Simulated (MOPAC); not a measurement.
Run report: C$_{3}$H$_{8}$O, frequency calculation (part 1 of 4)

- system: C$_{3}$H$_{8}$O, SMILES CCCO
- method: RM1, RHF (MOPAC 23.2.5)

The geometry was optimised with RM1.

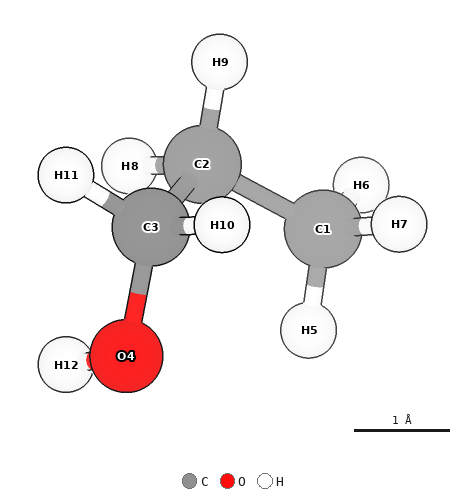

Fig. 1: The structure (ball-and-stick view, seen at a tilt; atoms are numbered from 1 in the order of the input). Bond lengths as drawn: C–C 1.52 to 1.53 Å, C–H 1.10 to 1.12 Å, C–O 1.39 Å and H–O 0.96 Å.

The input (job.mop):
```
RM1 FORCE THERMO AUX(PRECISION=9) THREADS=1
C3H8O frequencies

C     -1.011332 +1     0.778675 +1     0.557356 +1
C     -0.260436 +1    -0.531933 +1     0.408859 +1
C      1.076072 +1    -0.321381 +1    -0.312930 +1
O      0.908992 +1     0.241004 +1    -1.577174 +1
H     -1.234023 +1     1.242956 +1    -0.414372 +1
H     -1.972972 +1     0.643566 +1     1.073193 +1
H     -0.440932 +1     1.519038 +1     1.136822 +1
H     -0.882056 +1    -1.277846 +1    -0.130038 +1
H     -0.074892 +1    -0.989595 +1     1.402966 +1
H      1.723917 +1     0.406655 +1     0.222300 +1
H      1.651815 +1    -1.276042 +1    -0.358531 +1
H      0.340003 +1    -0.341685 +1    -2.089524 +1
```

Launch command:
```bash
mopac job.mop
```

What the program printed:
```
MOPAC v23.2.5
RM1 CALCULATION RESULTS

 *  RM1        - The RM1 Hamiltonian to be used
 *  FORCE      - FORCE CALCULATION SPECIFIED
 *  THREADS=1  - MULTI-THREADING NOT USED
 *  AUX        - OUTPUT AUXILIARY INFORMATION
 *  THERMO     - THERMODYNAMIC QUANTITIES TO BE CALCULATED
RM1 FORCE THERMO AUX(PRECISION=9) THREADS=1
 C3H8O frequencies

   ATOM   CHEMICAL          X               Y               Z
  NUMBER   SYMBOL      (ANGSTROMS)     (ANGSTROMS)     (ANGSTROMS)

     1       C         -1.01133200  *   0.77867500  *   0.55735600  *
     2       C         -0.26043600  *  -0.53193300  *   0.40885900  *
     3       C          1.07607200  *  -0.32138100  *  -0.31293000  *
     4       O          0.90899200  *   0.24100400  *  -1.57717400  *
     5       H         -1.23402300  *   1.24295600  *  -0.41437200  *
     6       H         -1.97297200  *   0.64356600  *   1.07319300  *
     7       H         -0.44093200  *   1.51903800  *   1.13682200  *
     8       H         -0.88205600  *  -1.27784600  *  -0.13003800  *
     9       H         -0.07489200  *  -0.98959500  *   1.40296600  *
    10       H          1.72391700  *   0.40665500  *   0.22230000  *
    11       H          1.65181500  *  -1.27604200  *  -0.35853100  *
    12       H          0.34000300  *  -0.34168500  *  -2.08952400  *

          CARTESIAN COORDINATES

    NO.       ATOM           X           Y           Z

     1         C         -1.0113      0.7787      0.5574
     2         C         -0.2604     -0.5319      0.4089
     3         C          1.0761     -0.3214     -0.3129
     4         O          0.9090      0.2410     -1.5772
     5         H         -1.2340      1.2430     -0.4144
     6         H         -1.9730      0.6436      1.0732
     7         H         -0.4409      1.5190      1.1368
     8         H         -0.8821     -1.2778     -0.1300
     9         H         -0.0749     -0.9896      1.4030
    10         H          1.7239      0.4067      0.2223
    11         H          1.6518     -1.2760     -0.3585
    12         H          0.3400     -0.3417     -2.0895

           Empirical Formula: C3 H8 O  =    12 atoms

      MOLECULAR POINT GROUP   :   C1

      RHF CALCULATION, NO. OF DOUBLY OCCUPIED LEVELS = 13

          HEAT OF FORMATION =     -62.602892 KCALS/MOLE

          CARTESIAN COORDINATE DERIVATIVES

   NUMBER  ATOM         X            Y            Z

     1       C     -0.001984    -0.002988    -0.002056
     2       C      0.003133    -0.030289    -0.008450
     3       C     -0.006682     0.013225    -0.028633
     4       O      0.028433    -0.023915    -0.022898
     5       H      0.020906    -0.009681    -0.010517
     6       H     -0.010133    -0.006501    -0.014828
     7       H     -0.012302     0.014574     0.028465
     8       H     -0.015114     0.020766     0.024205
     9       H      0.026458     0.006111    -0.012236
    10       H     -0.007667     0.016297     0.018748
    11       H     -0.012811    -0.015787    -0.004645
    12       H     -0.012237     0.018188     0.032845

 DIPOLE           X         Y         Z       TOTAL
 POINT-CHG.     0.415    -0.885     0.369     1.045
 HYBRID         0.287    -0.548    -0.282     0.680
 SUM            0.702    -1.433     0.087     1.598

          GRADIENT NORM =   0.10461

          MOLECULAR WEIGHT =   60.10

          ROTATIONAL CONSTANTS IN CM(-1)

          A =    0.46634063   B =    0.17501063   C =    0.14755254

           PRINCIPAL MOMENTS OF INERTIA IN UNITS OF 10**(-40)*GRAM-CM**2

          A =       60.0264   B =      159.9489   C =      189.7138

          ORIENTATION OF MOLECULE IN FORCE CALCULATION

    NO.       ATOM         X         Y         Z

     1          C      -1.3057   -0.9304    0.3079
     2          C       0.2120   -0.9304    0.3079
     3          C       0.7621    0.5011    0.3079
     4          O       0.3175    1.2361   -0.7896
     5          H      -1.7217   -0.4202   -0.5730
     6          H      -1.7153   -1.9508    0.3074
     7          H      -1.7195   -0.4221    1.1909
     8          H       0.6013   -1.4983   -0.5634
     9          H       0.6018   -1.4755    1.1928
    10          H       0.4015    1.0817    1.1849
    11          H       1.8757    0.4933    0.3758
    12          H       0.5892    0.7731   -1.5881

    FIRST DERIVATIVES WILL BE USED IN THE CALCULATION OF SECOND DERIVATIVES

          ESTIMATED TIME TO COMPLETE CALCULATION =        1.12 SECONDS

    FOR POINT-GROUP C1   THERE ARE   1 UNIQUE SYMMETRY FUNCTIONS.

 STEP:   1 TIME =     0.01 SECS, INTEGRAL =      0.01 TIME LEFT: 172799.98
 STEP:   2 TIME =     0.00 SECS, INTEGRAL =      0.01 TIME LEFT: 172799.98
 STEP:   3 TIME =     0.01 SECS, INTEGRAL =      0.02 TIME LEFT: 172799.97
 STEP:   4 TIME =     0.00 SECS, INTEGRAL =      0.02 TIME LEFT: 172799.97
 STEP:   5 TIME =     0.01 SECS, INTEGRAL =      0.02 TIME LEFT: 172799.96
 STEP:   6 TIME =     0.00 SECS, INTEGRAL =      0.02 TIME LEFT: 172799.96
 STEP:   7 TIME =     0.01 SECS, INTEGRAL =      0.03 TIME LEFT: 172799.95
 STEP:   8 TIME =     0.01 SECS, INTEGRAL =      0.04 TIME LEFT: 172799.95
 STEP:   9 TIME =     0.00 SECS, INTEGRAL =      0.04 TIME LEFT: 172799.95
 STEP:  10 TIME =     0.01 SECS, INTEGRAL =      0.05 TIME LEFT: 172799.94
 STEP:  11 TIME =     0.00 SECS, INTEGRAL =      0.05 TIME LEFT: 172799.94
 STEP:  12 TIME =     0.01 SECS, INTEGRAL =      0.05 TIME LEFT: 172799.93
 STEP:  13 TIME =     0.00 SECS, INTEGRAL =      0.05 TIME LEFT: 172799.93
 STEP:  14 TIME =     0.01 SECS, INTEGRAL =      0.06 TIME LEFT: 172799.92
 STEP:  15 TIME =     0.00 SECS, INTEGRAL =      0.06 TIME LEFT: 172799.92
 STEP:  16 TIME =     0.01 SECS, INTEGRAL =      0.07 TIME LEFT: 172799.91
 STEP:  17 TIME =     0.00 SECS, INTEGRAL =      0.07 TIME LEFT: 172799.91
 STEP:  18 TIME =     0.01 SECS, INTEGRAL =      0.08 TIME LEFT: 172799.91
 STEP:  19 TIME =     0.01 SECS, INTEGRAL =      0.09 TIME LEFT: 172799.90
 STEP:  20 TIME =     0.00 SECS, INTEGRAL =      0.09 TIME LEFT: 172799.90
 STEP:  21 TIME =     0.00 SECS, INTEGRAL =      0.09 TIME LEFT: 172799.90
 STEP:  22 TIME =     0.01 SECS, INTEGRAL =      0.09 TIME LEFT: 172799.89
 STEP:  23 TIME =     0.00 SECS, INTEGRAL =      0.09 TIME LEFT: 172799.89
 STEP:  24 TIME =     0.01 SECS, INTEGRAL =      0.10 TIME LEFT: 172799.88
 STEP:  25 TIME =     0.00 SECS, INTEGRAL =      0.10 TIME LEFT: 172799.88
 STEP:  26 TIME =     0.01 SECS, INTEGRAL =      0.11 TIME LEFT: 172799.88
 STEP:  27 TIME =     0.00 SECS, INTEGRAL =      0.11 TIME LEFT: 172799.88
 STEP:  28 TIME =     0.01 SECS, INTEGRAL =      0.12 TIME LEFT: 172799.87
 STEP:  29 TIME =     0.01 SECS, INTEGRAL =      0.12 TIME LEFT: 172799.86
 STEP:  30 TIME =     0.00 SECS, INTEGRAL =      0.12 TIME LEFT: 172799.86
 STEP:  31 TIME =     0.01 SECS, INTEGRAL =      0.13 TIME LEFT: 172799.85
 STEP:  32 TIME =     0.00 SECS, INTEGRAL =      0.13 TIME LEFT: 172799.85
 STEP:  33 TIME =     0.01 SECS, INTEGRAL =      0.14 TIME LEFT: 172799.84
 STEP:  34 TIME =     0.00 SECS, INTEGRAL =      0.14 TIME LEFT: 172799.84
 STEP:  35 TIME =     0.01 SECS, INTEGRAL =      0.15 TIME LEFT: 172799.84
 STEP:  36 TIME =     0.00 SECS, INTEGRAL =      0.15 TIME LEFT: 172799.84

(To convert to Hartree/Bohr^2, multiply by (10^(-21) x N x a0^2)/(4.184 x 627.51) =  0.0642)

           FORCE MATRIX IN MILLIDYNES/ANGSTROM

                  C  1       C  2       C  3       O  4       H  5       H  6
 ------------------------------------------------------------------------------
     C    1  13.618865
     C    2   4.037173  13.706567
     C    3   0.616684   3.511800  15.127436
     O    4   0.069661   0.922611   7.202898  11.853690
     H    5   4.528166   0.528181   0.035667   0.044518   5.236441
     H    6   4.520483   0.520397   0.054680   0.005986   0.464941   5.230312
     H    7   4.524434   0.529431   0.032893   0.002901   0.467702   0.466166
     H    8   0.512703   4.274421   0.521309   0.020053   0.028995   0.038010
     H    9   0.512365   4.297466   0.480197   0.081544   0.049654   0.036654
     H   10   0.028227   0.501481   4.234437   0.601613   0.002200   0.002340
     H   11   0.052500   0.500639   4.077556   0.649019   0.002914   0.009658
     H   12   0.002674   0.085235   0.792145   6.104802   0.009068   0.001326

                  H  7       H  8       H  9       H 10       H 11       H 12
 ------------------------------------------------------------------------------
     H    7   5.232083
     H    8   0.049728   5.013453
     H    9   0.030545   0.467075   5.027645
     H   10   0.024203   0.044352   0.031326   4.923985
     H   11   0.002516   0.032673   0.044768   0.416562   4.795990
     H   12   0.001043   0.040340   0.007661   0.112330   0.062845   6.287017

          HEAT OF FORMATION =     -62.602892 KCALS/MOLE

          ZERO POINT ENERGY      65.974 KCAL/MOL

           NORMAL COORDINATE ANALYSIS (Total motion = 1 Angstrom)

   Root No.       1         2         3         4         5         6         7         8

                 1 A       2 A       3 A       4 A       5 A       6 A       7 A       8 A

                 114.9     218.0     299.5     376.6     529.3     852.6     932.9     964.1

           1   -0.0064   -0.0041    0.0219   -0.0239   -0.0239    0.0067    0.0216    0.0441
           2   -0.0168   -0.0116    0.0575   -0.0399   -0.0172   -0.0043   -0.0100    0.0448
           3    0.0353    0.0162   -0.0124    0.0045   -0.0089    0.0093   -0.0135    0.0058
           4   -0.0064   -0.0043    0.0235   -0.0238   -0.0187   -0.0009   -0.0092   -0.0099
           5    0.0036   -0.0030   -0.0089    0.0132    0.0613   -0.0137   -0.0036    0.0459
           6   -0.0251   -0.0267   -0.0099    0.0248   -0.0229    0.0426   -0.0080   -0.0019
           7   -0.0299   -0.0128    0.0059    0.0281    0.0502   -0.0145   -0.0452   -0.0489
           8    0.0127    0.0004   -0.0034   -0.0037    0.0302    0.0043    0.0143   -0.0545
           9    0.0117    0.0058    0.0162   -0.0307    0.0347    0.0028    0.0247   -0.0107
          10    0.0332    0.0150   -0.0641   -0.0001   -0.0080    0.0013    0.0047    0.0062
          11   -0.0005    0.0107   -0.0585    0.0238   -0.0503    0.0099    0.0020   -0.0092
          12   -0.0229    0.0020    0.0067    0.0012    0.0062   -0.0126   -0.0098    0.0098
          13   -0.0461   -0.0231    0.0445   -0.0272   -0.0753    0.1482   -0.0294   -0.0295
          14    0.0730   -0.1870    0.0815   -0.0452   -0.0577    0.0073    0.0270   -0.0604
          15    0.1060   -0.0761   -0.0097    0.0035   -0.0067   -0.0585    0.0340   -0.0188
          16    0.0065    0.0010   -0.0281    0.0213    0.0613   -0.0326   -0.0484    0.2878
          17   -0.0219   -0.0137    0.0783   -0.0589   -0.0533    0.0126    0.0208   -0.0625
          18   -0.0570    0.2320   -0.0194   -0.0158    0.0016   -0.0657    0.0372   -0.0144
          19    0.0219    0.0135    0.0451   -0.0581   -0.0505   -0.0994    0.1524   -0.1015
          20   -0.1171    0.1625    0.0729   -0.0686   -0.0458    0.0163    0.0258   -0.0608
          21    0.1064   -0.0756   -0.0100    0.0041   -0.0067   -0.0581    0.0344   -0.0071
          22   -0.0319   -0.0257    0.0087   -0.0111   -0.0425   -0.1049    0.0874   -0.0420
          23    0.0451    0.0231    0.0131   -0.0258    0.1312    0.1131    0.0230    0.0154
          24   -0.0635   -0.0530   -0.0294    0.0558   -0.0851   -0.0984    0.0183   -0.0050
          25    0.0348    0.0231    0.0135   -0.0349    0.0021    0.1165   -0.0457    0.0143
          26   -0.0282   -0.0249   -0.0396    0.0592   -0.0206   -0.1423   -0.0014    0.0548
          27   -0.0629   -0.0520   -0.0265    0.0601   -0.0840   -0.0996    0.0133    0.0008
          28   -0.1015   -0.0407   -0.0223    0.0987    0.1116    0.0590    0.1777   -0.0057
          29    0.0089   -0.0113   -0.0162    0.0104    0.0599    0.0415    0.0697   -0.0435
          30   -0.0153    0.0024    0.0134   -0.0113    0.0362    0.0028    0.0684    0.0027
          31   -0.0346   -0.0148    0.0036    0.0321    0.0534   -0.0089   -0.0282   -0.0427
          32    0.0323    0.0057    0.0381   -0.0641   -0.0059   -0.0505   -0.1558   -0.1451
          33    0.0907    0.0411    0.0300   -0.0837   -0.0151   -0.0649   -0.1223   -0.0241
          34    0.1329    0.0809    0.3418    0.2154   -0.0235    0.0060    0.0505   -0.0034
          35    0.0223    0.0450    0.1617    0.1778   -0.0947    0.0082   -0.0484    0.0167
          36   -0.0021    0.0047    0.0171   -0.0144    0.0257   -0.0102    0.0334   -0.0087

   Root No.       9        10        11        12        13        14        15        16

                 9 A      10 A      11 A      12 A      13 A      14 A      15 A      16 A

                1047.1    1074.9    1142.7    1151.9    1168.5    1237.1    1290.0    1298.1

           1    0.0084    0.0118   -0.0177   -0.0104    0.0575   -0.0204    0.0016    0.0080
           2   -0.0010   -0.0239   -0.0111   -0.0107   -0.0220    0.0037   -0.0018   -0.0323
           3   -0.0166    0.0150   -0.0332    0.0307   -0.0065   -0.0065    0.0094   -0.0028
           4   -0.0056   -0.0114    0.0134    0.0086   -0.0536    0.0231   -0.0235    0.0156
           5    0.0014    0.0273    0.0340    0.0306    0.0255    0.0013   -0.0137   -0.0057
           6    0.0236   -0.0279    0.0359   -0.0108    0.0140    0.0096   -0.0009   -0.0007
           7    0.0107   -0.0048   -0.0136   -0.0047    0.0189    0.0173   -0.0146    0.0003
           8   -0.0139   -0.0072   -0.0315   -0.0272   -0.0002    0.0033   -0.0260    0.0028
           9   -0.0100   -0.0059   -0.0147   -0.0094   -0.0050    0.0006   -0.0121    0.0047
          10   -0.0032    0.0009    0.0086    0.0015   -0.0076   -0.0245    0.0022   -0.0006
          11   -0.0012   -0.0148   -0.0072   -0.0025    0.0060    0.0200    0.0009    0.0008
          12    0.0076    0.0202    0.0071   -0.0048   -0.0126   -0.0328   -0.0008   -0.0020
          13   -0.0706    0.1539   -0.0923    0.1046    0.0857   -0.0476   -0.0054   -0.0955
          14    0.0010    0.0410    0.0366    0.0151    0.0219    0.0037   -0.0061    0.2378
          15    0.0264   -0.0240    0.0339   -0.0141    0.0018    0.0091    0.0046    0.1924
          16    0.0102   -0.1225   -0.0797   -0.0748   -0.0273   -0.0111    0.0787    0.0794
          17   -0.0020    0.0366    0.0200    0.0205    0.0122    0.0010   -0.0298   -0.0462
          18    0.0343   -0.0395    0.0476   -0.0338    0.0112    0.0132   -0.0983    0.0333
          19    0.0946    0.0050    0.1248   -0.0662    0.1312   -0.0185    0.0551   -0.1236
          20    0.0016    0.0444    0.0206    0.0342    0.0185   -0.0064    0.0935    0.2015
          21    0.0275   -0.0281    0.0231   -0.0231    0.0119   -0.0002   -0.0253   -0.1857
          22    0.0451   -0.0384   -0.0223    0.2567   -0.1593    0.0370    0.0254   -0.0563
          23    0.1035   -0.0389    0.0963    0.1787    0.0011   -0.0184    0.0397    0.0250
          24   -0.0251    0.0045   -0.0258    0.0031   -0.0212    0.0276   -0.0141   -0.0491
          25   -0.0695    0.0929    0.1884   -0.1315   -0.1476    0.1101    0.0311   -0.0560
          26   -0.1039    0.1753    0.0756   -0.0422   -0.0462    0.0022    0.0450    0.0286
          27   -0.0156    0.0211   -0.0187    0.0084    0.0138   -0.0246    0.0110    0.0485
          28   -0.0643   -0.0215   -0.0314   -0.0156   -0.0406    0.0906    0.2432   -0.0229
          29    0.1653    0.1063   -0.1111   -0.1137   -0.1546   -0.1142    0.0875   -0.0059
          30   -0.1582   -0.0850    0.0366    0.0457    0.0782    0.1112    0.0286   -0.0007
          31    0.0017   -0.0068   -0.0082   -0.0033    0.0082    0.0009   -0.0167    0.0008
          32   -0.0764   -0.1040    0.0646    0.0072    0.0273   -0.2655    0.2251   -0.0338
          33    0.0872    0.0616   -0.0573   -0.0079    0.0736    0.3452    0.1667   -0.0195
          34   -0.0576   -0.0238   -0.0023   -0.0173   -0.0026   -0.0117   -0.0109   -0.0014
          35    0.0908    0.0206    0.0138    0.0265   -0.0153   -0.0191    0.0248    0.0005
          36   -0.0610   -0.0079   -0.0092   -0.0281    0.0007   -0.0058   -0.0182   -0.0021

   Root No.      17        18        19        20        21        22        23        24

                17 A      18 A      19 A      20 A      21 A      22 A      23 A      24 A

                1305.8    1317.9    1328.7    1362.6    1400.4    1479.1    2894.4    2940.9

           1    0.0028    0.0040    0.0000    0.0631    0.0090   -0.0048    0.0006    0.0000
           2    0.0033    0.0003    0.0158    0.0077    0.0011    0.0026   -0.0001    0.0002
           3   -0.0262   -0.0005    0.0009    0.0003    0.0009   -0.0010    0.0001    0.0038
           4   -0.0125    0.0580   -0.0153   -0.0400   -0.0141    0.0045   -0.0002    0.0011
           5   -0.0072    0.0147   -0.0593   -0.0129   -0.0029   -0.0188   -0.0026   -0.0010
           6   -0.0037   -0.0014    0.0019    0.0020   -0.0108    0.0085   -0.0021   -0.0357
           7   -0.0030   -0.0196    0.0166    0.0056    0.0095   -0.0435   -0.0554    0.0019
           8   -0.0072   -0.0170    0.0167    0.0066   -0.0083    0.1135    0.0103    0.0081
           9   -0.0022    0.0020    0.0078   -0.0115    0.0826   -0.0927    0.0122    0.0117
          10    0.0003    0.0021   -0.0028    0.0006    0.0062    0.0396   -0.0004    0.0002
          11   -0.0004   -0.0004    0.0020   -0.0012   -0.0099   -0.0687   -0.0003   -0.0004
          12   -0.0005   -0.0024   -0.0060    0.0056   -0.0390    0.0612   -0.0007    0.0006
          13    0.1340   -0.0650    0.0106   -0.1954   -0.0217    0.0044   -0.0003   -0.0110
          14    0.1529   -0.0695   -0.0454   -0.0742   -0.0124    0.0064    0.0014    0.0159
          15    0.0135   -0.0082   -0.0370    0.0637    0.0055   -0.0014   -0.0020   -0.0265
          16    0.0120   -0.1421    0.0517   -0.1718   -0.0140    0.0275    0.0012   -0.0005
          17   -0.0014    0.0533   -0.0089    0.0899    0.0086   -0.0107    0.0012   -0.0014
          18    0.3001    0.0046   -0.0160   -0.0088   -0.0090    0.0039   -0.0000    0.0010
          19   -0.1023   -0.0678    0.0296   -0.1786   -0.0164    0.0051    0.0008    0.0120
          20   -0.1715   -0.0744   -0.0262   -0.0603   -0.0029    0.0021    0.0003   -0.0169
          21    0.0392    0.0092    0.0352   -0.0634   -0.0080    0.0030   -0.0001   -0.0288
          22    0.0289   -0.1648   -0.0088    0.0896    0.0026   -0.0118   -0.0191   -0.1103
          23    0.0252    0.0108    0.2384    0.0314   -0.0703   -0.0067    0.0216    0.1613
          24   -0.0069   -0.0905   -0.1746    0.0265    0.0439   -0.0024    0.0372    0.2341
          25    0.0106   -0.1600   -0.0078    0.0837    0.0608   -0.0376   -0.0046    0.0990
          26    0.0204    0.0216    0.2347    0.0156    0.0397   -0.0599    0.0006   -0.1379
          27    0.0025    0.0913    0.1660   -0.0316   -0.0095   -0.0073   -0.0064    0.2098
          28    0.0748    0.0894   -0.0554    0.0050    0.0010    0.0729    0.0570    0.0681
          29    0.0321    0.0358   -0.0424   -0.0040   -0.0257   -0.1392   -0.1255   -0.1041
          30    0.0058    0.0148    0.0124   -0.0042    0.0861    0.1326   -0.1855   -0.1588
          31   -0.0035   -0.0162    0.0142    0.0034    0.0115   -0.0478    0.6328   -0.0967
          32    0.0695    0.0259   -0.0576    0.0264    0.0177   -0.0670    0.0053    0.0032
          33    0.0448    0.0383   -0.0153    0.0171   -0.0755    0.0655    0.0395   -0.0021
          34   -0.0068   -0.0132   -0.0065    0.0137   -0.1740   -0.1201   -0.0064   -0.0008
          35    0.0109    0.0274   -0.0048   -0.0224    0.3229    0.2053    0.0096   -0.0003
          36   -0.0091   -0.0230   -0.0030    0.0216   -0.2800   -0.1490    0.0050    0.0018

   Root No.      25        26        27        28        29        30

                25 A      26 A      27 A      28 A      29 A      30 A

                2956.7    2999.2    3025.8    3027.5    3083.2    3328.9
```

The MOPAC run behind this (12 atoms in its input) took 0.21 s on one thread of Arm Neoverse N1. The host was shared, so the time is rough.
